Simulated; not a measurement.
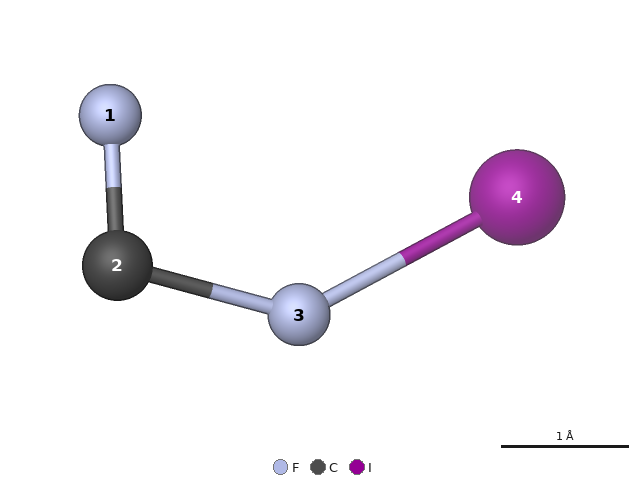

Orthographic view. Distant atoms are faded towards the background colour. The species has charge +1 and is a spin singlet. The computed structure is the end point of a PBE0-D4/def2-TZVP optimisation. No frequency run is at hand to confirm it as a minimum.

Give the geometry as a Z-matrix, atoms in numerical order, with these reference atoms: 2 to 1; 3 to 2, 1; 4 to 3, 2, 1.

```
F  
C    1   1.215
F    2   1.537   1   104.2
I    3   2.099   2   138.2   1     0.0
```

Time and hardware: the PBE0-D4/def2-TZVP run behind this (4 atoms in its input) took 21 s of wall time on 2 threads of Intel Xeon Platinum 8259CL. The host was shared, so the time is rough. The program was a development build.
